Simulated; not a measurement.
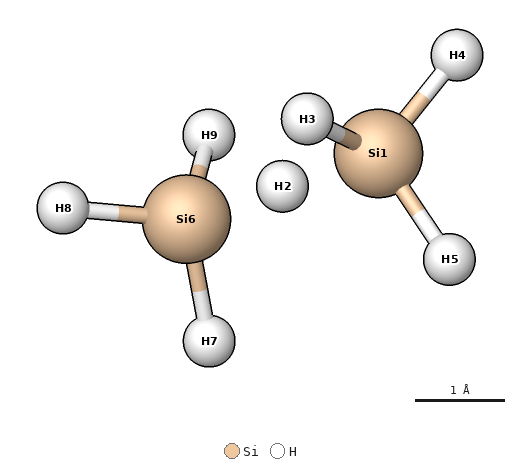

**Figure 1.** The structure as given in the input (ball-and-stick view, seen at a tilt; atoms are numbered from 1 in the order of the input).

# Run report: Si₂H₇, molecular dynamics (part 1 of 5)

The run: molecular dynamics of Si₂H₇, multiplicity 2. Method and program: UKS BHLYP/6-31G*.

It belongs to a series of runs on one base structure; here: dynamics from the highest image of the converged band. Figures and captions count atoms from 1; the log counts them from 0 in places.

**The input**
```yaml
crystal:
  periodic: [false, false, false]
  atoms:
    - { symbol: Si, position_ang: [0.000255, 2.0e-06, -0.035153] }
    - { symbol: H, position_ang: [7.1e-05, -1.0e-06, 1.732172] }
    - { symbol: H, position_ang: [1.397627, 0.000143, -0.516434] }
    - { symbol: H, position_ang: [-0.69843, 1.210032, -0.516751] }
    - { symbol: H, position_ang: [-0.69819, -1.210162, -0.516761] }
    - { symbol: Si, position_ang: [2.3e-05, -2.0e-06, 3.500838] }
    - { symbol: H, position_ang: [-0.75517, -1.175882, 3.981875] }
    - { symbol: H, position_ang: [1.395945, -0.066073, 3.981922] }
    - { symbol: H, position_ang: [-0.640731, 1.241945, 3.981892] }
magnetization:
  spin_polarized: true
  initial_magnetization: 1
basis:
  gaussian: { orbitals: "6-31G*" }
hamiltonian:
  xc: { name: BHLYP }
md:
  timestep: 0.5
  n_steps: 200
  ensemble: nve
  temperature: 100.0
  initial_velocities: maxwell_boltzmann
  seed: 7917
```

Launch command:
```bash
dft run input.yaml --threads 1 --pin off --max-ram 2048MiB --backend cpu --events-out ev --progress --plain --runs-dir out
```

**Log**
```
Engine: dft, aarch64-unknown-linux-gnu
Functional definition: BHLYP
  parameter a = 0.5
  exchange = (1 - a)*b88_x + a*exact_x
  correlation = lyp_c
577 factors; integrals over basis functions are off by at most 7.5e-4 eV
mean field evaluation 1: about -15865.0768 eV, gradient 4.9e0 eV
mean field evaluation 2: about -15865.3173 eV, gradient 1.3e0 eV
mean field evaluation 4: about -15865.3664 eV, gradient 4.8e-1 eV
mean field evaluation 8: about -15865.3698 eV, gradient 6.2e-3 eV
mean field -15865.36984729 eV, -583.0415879538 hartree, gradient 3.1e-5 eV, S^2 0.759491; 0 other end points of the search recorded, 0 dependent functions left out
the calculation of the forces begins
reference -15865.37002610 eV, -583.0415945252 hartree; 18, 17 occupied and 34, 35 virtual orbitals, 577 factors
md step     0: t =     0.00 fs  T =   100.0 K  F+E_penalty+E_count = -15865.36984729 eV  E_kin = 0.090482 eV  conserved = -15865.27936529 eV  (24 SCF iters)
these checks for a lower state are left out or cut short: starts, cluster_reference, orbital_swaps, neighbouring_geometries, increment
577 factors; integrals over basis functions are off by at most 7.6e-4 eV
mean field evaluation 16: about -15865.3679 eV, gradient 2.4e-1 eV
mean field -15865.36858032 eV, -583.0415413935 hartree, gradient 9.5e-6 eV, S^2 0.759469; 0 other end points of the search recorded, 0 dependent functions left out
the calculation of the forces begins
reference -15865.36875911 eV, -583.0415479643 hartree; 18, 17 occupied and 34, 35 virtual orbitals, 577 factors
md step     1: t =     0.50 fs  T =    98.6 K  F+E_penalty+E_count = -15865.36858032 eV  E_kin = 0.089226 eV  conserved = -15865.27935387 eV  (24 SCF iters)
[... from here on the SCF iterations and repeated set-up lines of each step are left out, up to the last step ...]
md step     2: t =     1.00 fs  T =    94.8 K  F+E_penalty+E_count = -15865.36505411 eV  E_kin = 0.085736 eV  conserved = -15865.27931785 eV  (24 SCF iters)
md step     3: t =     1.50 fs  T =    89.1 K  F+E_penalty+E_count = -15865.35984559 eV  E_kin = 0.080582 eV  conserved = -15865.27926331 eV  (24 SCF iters)
md step     4: t =     2.00 fs  T =    82.5 K  F+E_penalty+E_count = -15865.35382351 eV  E_kin = 0.074624 eV  conserved = -15865.27919989 eV  (24 SCF iters)
md step     5: t =     2.50 fs  T =    76.1 K  F+E_penalty+E_count = -15865.34799608 eV  E_kin = 0.068857 eV  conserved = -15865.27913924 eV  (24 SCF iters)
md step     6: t =     3.00 fs  T =    71.0 K  F+E_penalty+E_count = -15865.34333000 eV  E_kin = 0.064238 eV  conserved = -15865.27909187 eV  (24 SCF iters)
md step     7: t =     3.50 fs  T =    68.0 K  F+E_penalty+E_count = -15865.34058081 eV  E_kin = 0.061515 eV  conserved = -15865.27906585 eV  (24 SCF iters)
md step     8: t =     4.00 fs  T =    67.5 K  F+E_penalty+E_count = -15865.34016800 eV  E_kin = 0.061103 eV  conserved = -15865.27906459 eV  (24 SCF iters)
md step     9: t =     4.50 fs  T =    69.7 K  F+E_penalty+E_count = -15865.34212404 eV  E_kin = 0.063038 eV  conserved = -15865.27908599 eV  (24 SCF iters)
md step    10: t =     5.00 fs  T =    74.1 K  F+E_penalty+E_count = -15865.34612663 eV  E_kin = 0.067003 eV  conserved = -15865.27912336 eV  (24 SCF iters)
md step    11: t =     5.50 fs  T =    80.1 K  F+E_penalty+E_count = -15865.35160207 eV  E_kin = 0.072434 eV  conserved = -15865.27916805 eV  (24 SCF iters)
md step    12: t =     6.00 fs  T =    86.9 K  F+E_penalty+E_count = -15865.35786823 eV  E_kin = 0.078658 eV  conserved = -15865.27921071 eV  (24 SCF iters)
md step    13: t =     6.50 fs  T =    94.0 K  F+E_penalty+E_count = -15865.36428255 eV  E_kin = 0.085038 eV  conserved = -15865.27924445 eV  (24 SCF iters)
md step    14: t =     7.00 fs  T =   100.7 K  F+E_penalty+E_count = -15865.37035558 eV  E_kin = 0.091089 eV  conserved = -15865.27926634 eV  (24 SCF iters)
md step    15: t =     7.50 fs  T =   106.7 K  F+E_penalty+E_count = -15865.37580415 eV  E_kin = 0.096526 eV  conserved = -15865.27927817 eV  (24 SCF iters)
md step    16: t =     8.00 fs  T =   111.9 K  F+E_penalty+E_count = -15865.38053146 eV  E_kin = 0.101245 eV  conserved = -15865.27928602 eV  (24 SCF iters)
md step    17: t =     8.50 fs  T =   116.3 K  F+E_penalty+E_count = -15865.38453986 eV  E_kin = 0.105241 eV  conserved = -15865.27929936 eV  (25 SCF iters)
md step    18: t =     9.00 fs  T =   119.9 K  F+E_penalty+E_count = -15865.38779629 eV  E_kin = 0.108470 eV  conserved = -15865.27932667 eV  (24 SCF iters)
md step    19: t =     9.50 fs  T =   122.4 K  F+E_penalty+E_count = -15865.39009835 eV  E_kin = 0.110724 eV  conserved = -15865.27937394 eV  (26 SCF iters)
md step    20: t =    10.00 fs  T =   123.3 K  F+E_penalty+E_count = -15865.39098964 eV  E_kin = 0.111551 eV  conserved = -15865.27943837 eV  (24 SCF iters)
md step    21: t =    10.50 fs  T =   121.9 K  F+E_penalty+E_count = -15865.38979368 eV  E_kin = 0.110286 eV  conserved = -15865.27950723 eV  (24 SCF iters)
md step    22: t =    11.00 fs  T =   117.4 K  F+E_penalty+E_count = -15865.38580279 eV  E_kin = 0.106246 eV  conserved = -15865.27955714 eV  (24 SCF iters)
md step    23: t =    11.50 fs  T =   109.5 K  F+E_penalty+E_count = -15865.37861875 eV  E_kin = 0.099059 eV  conserved = -15865.27955997 eV  (24 SCF iters)
md step    24: t =    12.00 fs  T =    98.4 K  F+E_penalty+E_count = -15865.36855605 eV  E_kin = 0.089062 eV  conserved = -15865.27949389 eV  (24 SCF iters)
md step    25: t =    12.50 fs  T =    85.7 K  F+E_penalty+E_count = -15865.35693660 eV  E_kin = 0.077578 eV  conserved = -15865.27935870 eV  (24 SCF iters)
md step    26: t =    13.00 fs  T =    73.9 K  F+E_penalty+E_count = -15865.34606441 eV  E_kin = 0.066880 eV  conserved = -15865.27918439 eV  (24 SCF iters)
md step    27: t =    13.50 fs  T =    66.0 K  F+E_penalty+E_count = -15865.33875285 eV  E_kin = 0.059726 eV  conserved = -15865.27902715 eV  (22 SCF iters)
md step    28: t =    14.00 fs  T =    64.7 K  F+E_penalty+E_count = -15865.33747703 eV  E_kin = 0.058529 eV  conserved = -15865.27894760 eV  (23 SCF iters)
md step    29: t =    14.50 fs  T =    71.3 K  F+E_penalty+E_count = -15865.34347130 eV  E_kin = 0.064489 eV  conserved = -15865.27898193 eV  (22 SCF iters)
md step    30: t =    15.00 fs  T =    85.2 K  F+E_penalty+E_count = -15865.35619910 eV  E_kin = 0.077077 eV  conserved = -15865.27912166 eV  (22 SCF iters)
md step    31: t =    15.50 fs  T =   104.1 K  F+E_penalty+E_count = -15865.37348037 eV  E_kin = 0.094163 eV  conserved = -15865.27931758 eV  (23 SCF iters)
md step    32: t =    16.00 fs  T =   124.6 K  F+E_penalty+E_count = -15865.39222051 eV  E_kin = 0.112715 eV  conserved = -15865.27950501 eV  (24 SCF iters)
md step    33: t =    16.50 fs  T =   143.4 K  F+E_penalty+E_count = -15865.40937951 eV  E_kin = 0.129747 eV  conserved = -15865.27963281 eV  (24 SCF iters)
md step    34: t =    17.00 fs  T =   158.1 K  F+E_penalty+E_count = -15865.42275210 eV  E_kin = 0.143072 eV  conserved = -15865.27968002 eV  (24 SCF iters)
md step    35: t =    17.50 fs  T =   167.6 K  F+E_penalty+E_count = -15865.43130231 eV  E_kin = 0.151645 eV  conserved = -15865.27965710 eV  (24 SCF iters)
md step    36: t =    18.00 fs  T =   171.8 K  F+E_penalty+E_count = -15865.43504500 eV  E_kin = 0.155454 eV  conserved = -15865.27959117 eV  (24 SCF iters)
md step    37: t =    18.50 fs  T =   171.5 K  F+E_penalty+E_count = -15865.43466069 eV  E_kin = 0.155148 eV  conserved = -15865.27951234 eV  (25 SCF iters)
md step    38: t =    19.00 fs  T =   167.6 K  F+E_penalty+E_count = -15865.43105967 eV  E_kin = 0.151617 eV  conserved = -15865.27944254 eV  (25 SCF iters)
md step    39: t =    19.50 fs  T =   161.0 K  F+E_penalty+E_count = -15865.42505819 eV  E_kin = 0.145667 eV  conserved = -15865.27939136 eV  (25 SCF iters)
md step    40: t =    20.00 fs  T =   152.4 K  F+E_penalty+E_count = -15865.41723027 eV  E_kin = 0.137871 eV  conserved = -15865.27935879 eV  (25 SCF iters)
md step    41: t =    20.50 fs  T =   142.1 K  F+E_penalty+E_count = -15865.40791390 eV  E_kin = 0.128576 eV  conserved = -15865.27933741 eV  (26 SCF iters)
md step    42: t =    21.00 fs  T =   130.4 K  F+E_penalty+E_count = -15865.39731828 eV  E_kin = 0.118000 eV  conserved = -15865.27931813 eV  (24 SCF iters)
md step    43: t =    21.50 fs  T =   117.6 K  F+E_penalty+E_count = -15865.38565983 eV  E_kin = 0.106367 eV  conserved = -15865.27929304 eV  (24 SCF iters)
md step    44: t =    22.00 fs  T =   103.9 K  F+E_penalty+E_count = -15865.37327662 eV  E_kin = 0.094019 eV  conserved = -15865.27925782 eV  (24 SCF iters)
md step    45: t =    22.50 fs  T =    90.0 K  F+E_penalty+E_count = -15865.36068894 eV  E_kin = 0.081477 eV  conserved = -15865.27921221 eV  (24 SCF iters)
md step    46: t =    23.00 fs  T =    76.7 K  F+E_penalty+E_count = -15865.34859688 eV  E_kin = 0.069437 eV  conserved = -15865.27915969 eV  (24 SCF iters)
md step    47: t =    23.50 fs  T =    64.9 K  F+E_penalty+E_count = -15865.33782061 eV  E_kin = 0.058714 eV  conserved = -15865.27910631 eV  (23 SCF iters)
md step    48: t =    24.00 fs  T =    55.4 K  F+E_penalty+E_count = -15865.32920049 eV  E_kin = 0.050141 eV  conserved = -15865.27905933 eV  (23 SCF iters)
md step    49: t =    24.50 fs  T =    49.1 K  F+E_penalty+E_count = -15865.32347887 eV  E_kin = 0.044453 eV  conserved = -15865.27902569 eV  (23 SCF iters)
md step    50: t =    25.00 fs  T =    46.6 K  F+E_penalty+E_count = -15865.32118846 eV  E_kin = 0.042178 eV  conserved = -15865.27901051 eV  (23 SCF iters)
md step    51: t =    25.50 fs  T =    48.1 K  F+E_penalty+E_count = -15865.32257000 eV  E_kin = 0.043554 eV  conserved = -15865.27901604 eV  (20 SCF iters)
md step    52: t =    26.00 fs  T =    53.6 K  F+E_penalty+E_count = -15865.32753693 eV  E_kin = 0.048496 eV  conserved = -15865.27904098 eV  (23 SCF iters)
md step    53: t =    26.50 fs  T =    62.6 K  F+E_penalty+E_count = -15865.33569587 eV  E_kin = 0.056615 eV  conserved = -15865.27908064 eV  (24 SCF iters)
md step    54: t =    27.00 fs  T =    74.4 K  F+E_penalty+E_count = -15865.34642064 eV  E_kin = 0.067293 eV  conserved = -15865.27912793 eV  (23 SCF iters)
md step    55: t =    27.50 fs  T =    88.2 K  F+E_penalty+E_count = -15865.35896699 eV  E_kin = 0.079792 eV  conserved = -15865.27917456 eV  (24 SCF iters)
md step    56: t =    28.00 fs  T =   103.2 K  F+E_penalty+E_count = -15865.37260574 eV  E_kin = 0.093393 eV  conserved = -15865.27921286 eV  (24 SCF iters)
md step    57: t =    28.50 fs  T =   118.8 K  F+E_penalty+E_count = -15865.38674677 eV  E_kin = 0.107509 eV  conserved = -15865.27923786 eV  (24 SCF iters)
md step    58: t =    29.00 fs  T =   134.6 K  F+E_penalty+E_count = -15865.40102338 eV  E_kin = 0.121775 eV  conserved = -15865.27924856 eV  (23 SCF iters)
md step    59: t =    29.50 fs  T =   150.4 K  F+E_penalty+E_count = -15865.41531199 eV  E_kin = 0.136062 eV  conserved = -15865.27924957 eV  (24 SCF iters)
md step    60: t =    30.00 fs  T =   166.2 K  F+E_penalty+E_count = -15865.42966743 eV  E_kin = 0.150416 eV  conserved = -15865.27925108 eV  (24 SCF iters)
md step    61: t =    30.50 fs  T =   182.3 K  F+E_penalty+E_count = -15865.44417244 eV  E_kin = 0.164905 eV  conserved = -15865.27926764 eV  (24 SCF iters)
md step    62: t =    31.00 fs  T =   198.3 K  F+E_penalty+E_count = -15865.45872256 eV  E_kin = 0.179407 eV  conserved = -15865.27931522 eV  (24 SCF iters)
md step    63: t =    31.50 fs  T =   213.7 K  F+E_penalty+E_count = -15865.47279559 eV  E_kin = 0.193391 eV  conserved = -15865.27940426 eV  (24 SCF iters)
md step    64: t =    32.00 fs  T =   227.4 K  F+E_penalty+E_count = -15865.48529348 eV  E_kin = 0.205759 eV  conserved = -15865.27953459 eV  (25 SCF iters)
md step    65: t =    32.50 fs  T =   237.5 K  F+E_penalty+E_count = -15865.49455242 eV  E_kin = 0.214863 eV  conserved = -15865.27968918 eV  (24 SCF iters)
md step    66: t =    33.00 fs  T =   241.8 K  F+E_penalty+E_count = -15865.49861090 eV  E_kin = 0.218780 eV  conserved = -15865.27983099 eV  (24 SCF iters)
md step    67: t =    33.50 fs  T =   238.6 K  F+E_penalty+E_count = -15865.49576617 eV  E_kin = 0.215857 eV  conserved = -15865.27990880 eV  (24 SCF iters)
md step    68: t =    34.00 fs  T =   227.1 K  F+E_penalty+E_count = -15865.48532941 eV  E_kin = 0.205457 eV  conserved = -15865.27987286 eV  (24 SCF iters)
md step    69: t =    34.50 fs  T =   208.5 K  F+E_penalty+E_count = -15865.46833797 eV  E_kin = 0.188639 eV  conserved = -15865.27969924 eV  (24 SCF iters)
md step    70: t =    35.00 fs  T =   186.2 K  F+E_penalty+E_count = -15865.44786310 eV  E_kin = 0.168450 eV  conserved = -15865.27941332 eV  (24 SCF iters)
md step    71: t =    35.50 fs  T =   165.2 K  F+E_penalty+E_count = -15865.42857816 eV  E_kin = 0.149483 eV  conserved = -15865.27909521 eV  (24 SCF iters)
md step    72: t =    36.00 fs  T =   151.0 K  F+E_penalty+E_count = -15865.41552230 eV  E_kin = 0.136667 eV  conserved = -15865.27885549 eV  (23 SCF iters)
md step    73: t =    36.50 fs  T =   147.7 K  F+E_penalty+E_count = -15865.41244024 eV  E_kin = 0.133656 eV  conserved = -15865.27878439 eV  (23 SCF iters)
md step    74: t =    37.00 fs  T =   156.4 K  F+E_penalty+E_count = -15865.42044005 eV  E_kin = 0.141535 eV  conserved = -15865.27890480 eV  (23 SCF iters)
md step    75: t =    37.50 fs  T =   175.2 K  F+E_penalty+E_count = -15865.43765130 eV  E_kin = 0.158490 eV  conserved = -15865.27916134 eV  (23 SCF iters)
md step    76: t =    38.00 fs  T =   199.6 K  F+E_penalty+E_count = -15865.46004122 eV  E_kin = 0.180588 eV  conserved = -15865.27945321 eV  (23 SCF iters)
md step    77: t =    38.50 fs  T =   224.6 K  F+E_penalty+E_count = -15865.48291690 eV  E_kin = 0.203230 eV  conserved = -15865.27968680 eV  (24 SCF iters)
md step    78: t =    39.00 fs  T =   246.0 K  F+E_penalty+E_count = -15865.50235710 eV  E_kin = 0.222546 eV  conserved = -15865.27981121 eV  (24 SCF iters)
md step    79: t =    39.50 fs  T =   261.0 K  F+E_penalty+E_count = -15865.51602626 eV  E_kin = 0.236201 eV  conserved = -15865.27982518 eV  (24 SCF iters)
md step    80: t =    40.00 fs  T =   269.1 K  F+E_penalty+E_count = -15865.52325257 eV  E_kin = 0.243492 eV  conserved = -15865.27976088 eV  (24 SCF iters)
md step    81: t =    40.50 fs  T =   270.7 K  F+E_penalty+E_count = -15865.52459720 eV  E_kin = 0.244937 eV  conserved = -15865.27965975 eV  (24 SCF iters)
md step    82: t =    41.00 fs  T =   267.1 K  F+E_penalty+E_count = -15865.52125607 eV  E_kin = 0.241700 eV  conserved = -15865.27955581 eV  (24 SCF iters)
md step    83: t =    41.50 fs  T =   259.8 K  F+E_penalty+E_count = -15865.51455402 eV  E_kin = 0.235086 eV  conserved = -15865.27946762 eV  (24 SCF iters)
md step    84: t =    42.00 fs  T =   250.1 K  F+E_penalty+E_count = -15865.50565542 eV  E_kin = 0.226256 eV  conserved = -15865.27939988 eV  (24 SCF iters)
md step    85: t =    42.50 fs  T =   238.9 K  F+E_penalty+E_count = -15865.49548813 eV  E_kin = 0.216142 eV  conserved = -15865.27934609 eV  (24 SCF iters)
md step    86: t =    43.00 fs  T =   227.1 K  F+E_penalty+E_count = -15865.48482242 eV  E_kin = 0.205526 eV  conserved = -15865.27929668 eV  (25 SCF iters)
md step    87: t =    43.50 fs  T =   215.7 K  F+E_penalty+E_count = -15865.47441047 eV  E_kin = 0.195169 eV  conserved = -15865.27924169 eV  (24 SCF iters)
md step    88: t =    44.00 fs  T =   205.5 K  F+E_penalty+E_count = -15865.46511898 eV  E_kin = 0.185943 eV  conserved = -15865.27917601 eV  (24 SCF iters)
md step    89: t =    44.50 fs  T =   197.7 K  F+E_penalty+E_count = -15865.45799555 eV  E_kin = 0.178895 eV  conserved = -15865.27910040 eV  (23 SCF iters)
md step    90: t =    45.00 fs  T =   193.7 K  F+E_penalty+E_count = -15865.45424585 eV  E_kin = 0.175224 eV  conserved = -15865.27902191 eV  (23 SCF iters)
md step    91: t =    45.50 fs  T =   194.7 K  F+E_penalty+E_count = -15865.45511817 eV  E_kin = 0.176166 eV  conserved = -15865.27895207 eV  (23 SCF iters)
md step    92: t =    46.00 fs  T =   202.0 K  F+E_penalty+E_count = -15865.46171601 eV  E_kin = 0.182810 eV  conserved = -15865.27890565 eV  (24 SCF iters)
md step    93: t =    46.50 fs  T =   216.5 K  F+E_penalty+E_count = -15865.47476854 eV  E_kin = 0.195870 eV  conserved = -15865.27889864 eV  (24 SCF iters)
md step    94: t =    47.00 fs  T =   238.1 K  F+E_penalty+E_count = -15865.49439531 eV  E_kin = 0.215451 eV  conserved = -15865.27894448 eV  (23 SCF iters)
md step    95: t =    47.50 fs  T =   266.2 K  F+E_penalty+E_count = -15865.51990649 eV  E_kin = 0.240853 eV  conserved = -15865.27905302 eV  (24 SCF iters)
md step    96: t =    48.00 fs  T =   298.9 K  F+E_penalty+E_count = -15865.54966793 eV  E_kin = 0.270440 eV  conserved = -15865.27922811 eV  (24 SCF iters)
md step    97: t =    48.50 fs  T =   333.3 K  F+E_penalty+E_count = -15865.58106545 eV  E_kin = 0.301601 eV  conserved = -15865.27946455 eV  (24 SCF iters)
md step    98: t =    49.00 fs  T =   365.7 K  F+E_penalty+E_count = -15865.61061146 eV  E_kin = 0.330866 eV  conserved = -15865.27974509 eV  (24 SCF iters)
md step    99: t =    49.50 fs  T =   391.5 K  F+E_penalty+E_count = -15865.63424552 eV  E_kin = 0.354211 eV  conserved = -15865.28003463 eV  (24 SCF iters)
md step   100: t =    50.00 fs  T =   406.3 K  F+E_penalty+E_count = -15865.64789413 eV  E_kin = 0.367615 eV  conserved = -15865.28027942 eV  (24 SCF iters)
md step   101: t =    50.50 fs  T =   406.6 K  F+E_penalty+E_count = -15865.64831272 eV  E_kin = 0.367904 eV  conserved = -15865.28040921 eV  (24 SCF iters)
md step   102: t =    51.00 fs  T =   391.0 K  F+E_penalty+E_count = -15865.63414767 eV  E_kin = 0.353795 eV  conserved = -15865.28035299 eV  (24 SCF iters)
md step   103: t =    51.50 fs  T =   361.3 K  F+E_penalty+E_count = -15865.60696872 eV  E_kin = 0.326900 eV  conserved = -15865.28006854 eV  (24 SCF iters)
md step   104: t =    52.00 fs  T =   323.0 K  F+E_penalty+E_count = -15865.57181213 eV  E_kin = 0.292230 eV  conserved = -15865.27958233 eV  (24 SCF iters)
md step   105: t =    52.50 fs  T =   284.8 K  F+E_penalty+E_count = -15865.53667144 eV  E_kin = 0.257660 eV  conserved = -15865.27901151 eV  (24 SCF iters)
md step   106: t =    53.00 fs  T =   256.5 K  F+E_penalty+E_count = -15865.51063797 eV  E_kin = 0.232096 eV  conserved = -15865.27854215 eV  (22 SCF iters)
md step   107: t =    53.50 fs  T =   246.1 K  F+E_penalty+E_count = -15865.50106750 eV  E_kin = 0.222716 eV  conserved = -15865.27835137 eV  (22 SCF iters)
md step   108: t =    54.00 fs  T =   256.9 K  F+E_penalty+E_count = -15865.51093205 eV  E_kin = 0.232419 eV  conserved = -15865.27851341 eV  (24 SCF iters)
md step   109: t =    54.50 fs  T =   286.0 K  F+E_penalty+E_count = -15865.53771564 eV  E_kin = 0.258758 eV  conserved = -15865.27895769 eV  (23 SCF iters)
md step   110: t =    55.00 fs  T =   326.0 K  F+E_penalty+E_count = -15865.57445960 eV  E_kin = 0.294948 eV  conserved = -15865.27951182 eV  (23 SCF iters)
md step   111: t =    55.50 fs  T =   367.3 K  F+E_penalty+E_count = -15865.61234202 eV  E_kin = 0.332348 eV  conserved = -15865.27999440 eV  (23 SCF iters)
md step   112: t =    56.00 fs  T =   401.4 K  F+E_penalty+E_count = -15865.64344799 eV  E_kin = 0.363157 eV  conserved = -15865.28029051 eV  (24 SCF iters)
md step   113: t =    56.50 fs  T =   422.4 K  F+E_penalty+E_count = -15865.66260445 eV  E_kin = 0.382233 eV  conserved = -15865.28037169 eV  (23 SCF iters)
```

The BHLYP/6-31G* dynamics run behind this (9 atoms in its input) needed 6.5 min (wall time) on one thread of Arm Neoverse V2, with a peak memory of 0.13 GiB. The host was shared, and the program was a development build.
